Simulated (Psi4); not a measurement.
**Run report: SiNH3Cl2, single-point calculation**

System: SiNH3Cl2, SMILES N[SiH](Cl)Cl.
Method: HF/def2-SVPD, RHF (Psi4 1.11).

The geometry comes from this level: PBE0-D4/def2-TZVP.

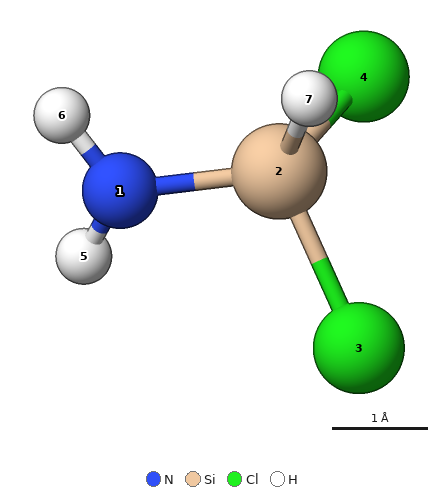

Figure 1. The structure as given in the input (ball-and-stick view, seen at a tilt; atoms are numbered from 1 in the order of the input).

## The input (run.py)
```python
import psi4

psi4.set_memory('1600 MB')
psi4.set_num_threads(1)
psi4.set_output_file('output.dat', False)

molecule = psi4.geometry("""
0 1
N     -0.051800     1.099600    -0.066300
Si     0.221700    -0.569500    -0.034800
Cl     0.681000    -1.079600     1.887200
Cl    -1.383000    -1.725700    -0.595200
H     -0.591000     1.544900     0.658900
H     -0.138200     1.580900    -0.947500
H      1.322600    -0.918600    -0.947800
units angstrom
symmetry c1
""")

options = {'basis': 'def2-SVPD', 'reference': 'rhf', 'scf_type': 'df', 'guess': 'huckel'}
psi4.set_options(options)

energy_value = psi4.energy("scf")
print(f'scf energy: {energy_value:.10f} Eh')
```

Machine: 1 thread of Intel Xeon @ 2.90GHz (Ice Lake), 64 GiB of memory available, shared host.

Command:
```bash
python run.py
```

## The program's output
```
Psi4 1.11 release

   => Loading Basis Set <=

    Name: DEF2-SVPD
    Role: ORBITAL
    Keyword: BASIS

         ---------------------------------------------------------
                                   SCF
                              RHF Reference
                        1 Threads,   1525 MiB Core
         ---------------------------------------------------------

  ==> Geometry <==

    Molecular point group: c1
    Full point group: C1

    Geometry (in Angstrom), charge = 0, multiplicity = 1:

       Center              X                  Y                   Z               Mass
    ------------   -----------------  -----------------  -----------------  -----------------
         N            0.108916687167     1.938365790166    -0.431979920632    14.003074004430
         SI           0.382416687167     0.269265790166    -0.400479920632    27.976926534650
         CL           0.841716687167    -0.240834209834     1.521520079368    34.968852682000
         CL          -1.222283312833    -0.886934209834    -0.960879920632    34.968852682000
         H           -0.430283312833     2.383665790166     0.293220079368     1.007825032230
         H            0.022516687167     2.419665790166    -1.313179920632     1.007825032230
         H            1.483316687167    -0.079834209834    -1.313479920632     1.007825032230

  Running in c1 symmetry.

  Rotational constants: A =      0.14912  B =      0.08306  C =      0.05797 [cm^-1]
  Rotational constants: A =   4470.62806  B =   2490.00744  C =   1737.99678 [MHz]
  Nuclear repulsion =  277.955799446983349

  Charge       = 0
  Multiplicity = 1
  Electrons    = 58
  Nalpha       = 29
  Nbeta        = 29

  ==> Algorithm <==

  SCF Algorithm Type is DF.
  DIIS enabled.
  MOM disabled.
  Fractional occupation disabled.
  Guess Type is HUCKEL.
  Energy threshold   = 1.00e-06
  Density threshold  = 1.00e-06
  Integral threshold = 1.00e-12

  ==> Primary Basis <==

  Basis Set: DEF2-SVPD
    Blend: DEF2-SVPD
    Number of shells: 52
    Number of basis functions: 122
    Number of Cartesian functions: 130
    Spherical Harmonics?: true
    Max angular momentum: 2

   => Loading Basis Set <=

    Name: (DEF2-SVPD AUX)
    Role: JKFIT
    Keyword: DF_BASIS_SCF

  ==> Integral Setup <==

  DFHelper Memory: AOs need 0.062 GiB; user supplied 1.118 GiB.
  SCF_SUBTYPE=INCORE selected. In-core MEM_DF algorithm will be used.
  Using in-core AOs.

  ==> MemDFJK: Density-Fitted J/K Matrices <==

    J tasked:                   Yes
    K tasked:                   Yes
    wK tasked:                   No
    Memory [MiB]:              1144
    Algorithm:                 Core
    Schwarz Cutoff:           1E-12
    Mask sparsity (%):       1.1287
    Fitting Condition:        1E-10

   => Auxiliary Basis Set <=

  Basis Set: (DEF2-SVPD AUX)
    Blend: DEF2-UNIVERSAL-JKFIT
    Number of shells: 157
    Number of basis functions: 515
    Number of Cartesian functions: 618
    Spherical Harmonics?: true
    Max angular momentum: 4

  Minimum eigenvalue in the overlap matrix is 2.5177462925E-04.
  Reciprocal condition number of the overlap matrix is 3.0381663544E-05.
    Using symmetric orthogonalization.

  ==> Pre-Iterations <==

   -------------------------------------------------------
    Irrep   Nso     Nmo     Nalpha   Nbeta   Ndocc  Nsocc
   -------------------------------------------------------
     A        122     122      29      29      29       0
   -------------------------------------------------------
    Total     122     122      29      29      29       0
   -------------------------------------------------------

  ==> Iterations <==

                           Total Energy        Delta E     RMS |[F,P]|

   @DF-RHF iter   1: -1263.10990803279083   -1.26311e+03   1.32187e-02 ADIIS/DIIS
   @DF-RHF iter   2: -1263.79113461472184   -6.81227e-01   2.77170e-03 ADIIS/DIIS
   @DF-RHF iter   3: -1263.85357889196052   -6.24443e-02   1.16481e-03 ADIIS/DIIS
   @DF-RHF iter   4: -1263.86506893574051   -1.14900e-02   1.78233e-04 ADIIS/DIIS
   @DF-RHF iter   5: -1263.86563600500654   -5.67069e-04   6.89228e-05 DIIS
   @DF-RHF iter   6: -1263.86568868615041   -5.26811e-05   1.78782e-05 DIIS
   @DF-RHF iter   7: -1263.86569518273336   -6.49658e-06   5.81671e-06 DIIS
   @DF-RHF iter   8: -1263.86569586085648   -6.78123e-07   1.29025e-06 DIIS
   @DF-RHF iter   9: -1263.86569589938881   -3.85323e-08   2.68568e-07 DIIS
  Energy and wave function converged.

  ==> Post-Iterations <==

    Orbital Energies [Eh]
    ---------------------

    Doubly Occupied:

       1A   -104.806812     2A   -104.801644     3A    -68.859548
       4A    -15.570991     5A    -10.568702     6A    -10.563438
       7A     -8.043390     8A     -8.040843     9A     -8.040778
      10A     -8.038054    11A     -8.035605    12A     -8.035562
      13A     -6.216945    14A     -4.329126    15A     -4.328219
      16A     -4.327067    17A     -1.166964    18A     -1.112538
      19A     -1.091172    20A     -0.733140    21A     -0.694320
      22A     -0.603328    23A     -0.561452    24A     -0.552117
      25A     -0.491959    26A     -0.479682    27A     -0.463166
      28A     -0.460229    29A     -0.435094

    Virtual:

      30A      0.080848    31A      0.105804    32A      0.115384
      33A      0.118664    34A      0.139339    35A      0.145088
      36A      0.151886    37A      0.158851    38A      0.164275
      39A      0.175144    40A      0.194369    41A      0.201543
      42A      0.216717    43A      0.239581    44A      0.254902
      45A      0.274317    46A      0.291241    47A      0.295041
      48A      0.298738    49A      0.302078    50A      0.338287
      51A      0.349681    52A      0.373207    53A      0.384038
      54A      0.396205    55A      0.403335    56A      0.409662
      57A      0.417541    58A      0.428612    59A      0.439757
      60A      0.452854    61A      0.458186    62A      0.469051
      63A      0.500514    64A      0.509597    65A      0.511393
      66A      0.526696    67A      0.535354    68A      0.546792
      69A      0.575191    70A      0.611785    71A      0.637081
      72A      0.651982    73A      0.688042    74A      0.696232
      75A      0.737166    76A      0.807227    77A      0.820921
      78A      0.901885    79A      0.938511    80A      0.962513
      81A      0.978054    82A      0.998664    83A      1.087995
      84A      1.091290    85A      1.129069    86A      1.166961
      87A      1.205523    88A      1.233440    89A      1.237419
      90A      1.245169    91A      1.248541    92A      1.255351
      93A      1.277632    94A      1.315911    95A      1.335033
      96A      1.343238    97A      1.400549    98A      1.419520
      99A      1.439626   100A      1.472362   101A      1.497591
     102A      1.508345   103A      1.541297   104A      1.603453
     105A      1.743148   106A      1.776847   107A      1.856449
     108A      1.867376   109A      2.005301   110A      2.027972
     111A      2.058941   112A      2.075368   113A      2.169244
     114A      2.323999   115A      2.485669   116A      2.529670
     117A      2.618732   118A      2.978996   119A      2.988142
     120A      3.186081   121A      3.596605   122A      3.844020

    Final Occupation by Irrep:
              A
    DOCC [    29 ]
    NA   [    29 ]
    NB   [    29 ]

  @DF-RHF Final Energy: -1263.86569589938881

   => Energetics <=

    Nuclear Repulsion Energy =            277.9557994469833488
    One-Electron Energy =               -2300.7391079341050499
    Two-Electron Energy =                 758.9176125877329468
    Total Energy =                      -1263.8656958993888111

Computation Completed

Properties will be evaluated at   0.000000,   0.000000,   0.000000 [a0]

Properties computed using the SCF density matrix

 Multipole Moments:

 ------------------------------------------------------------------------------------
     Multipole            Electronic (a.u.)      Nuclear  (a.u.)        Total (a.u.)
 ------------------------------------------------------------------------------------

 L = 1.  Multiply by 2.5417464519 to convert [e a0] to [Debye]
 Dipole X            :         -1.3787453            1.3646995           -0.0140459
 Dipole Y            :         -4.5867159            5.4607715            0.8740556
 Dipole Z            :          2.2919651           -2.7082334           -0.4162683
 Magnitude           :                                                    0.9682199

 ------------------------------------------------------------------------------------

	total time  =          3 seconds =       0.05 minutes
```

## Standard output
```
scf energy: -1263.8656958994 Eh
```

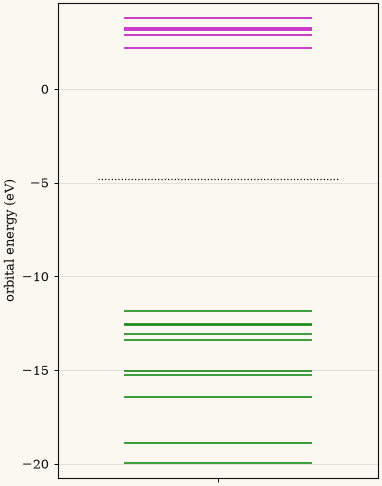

Figure 2. Orbital energies near the frontier; the dotted line parts filled from empty levels, and levels within 0.02 eV of each other stand side by side. Highest filled −11.84 eV, lowest empty 2.20 eV, 14.04 eV apart.

## Summary

| quantity | value |
| --- | --- |
| outcome | converged |
| total energy | −1263.865696 hartree |
| basis functions | 122 |
| HOMO | −11.84 eV |
| LUMO | 2.20 eV |
| dipole moment | 2.46 D |
| wall time | 5.4 s |
| peak memory | 0.25 GiB |
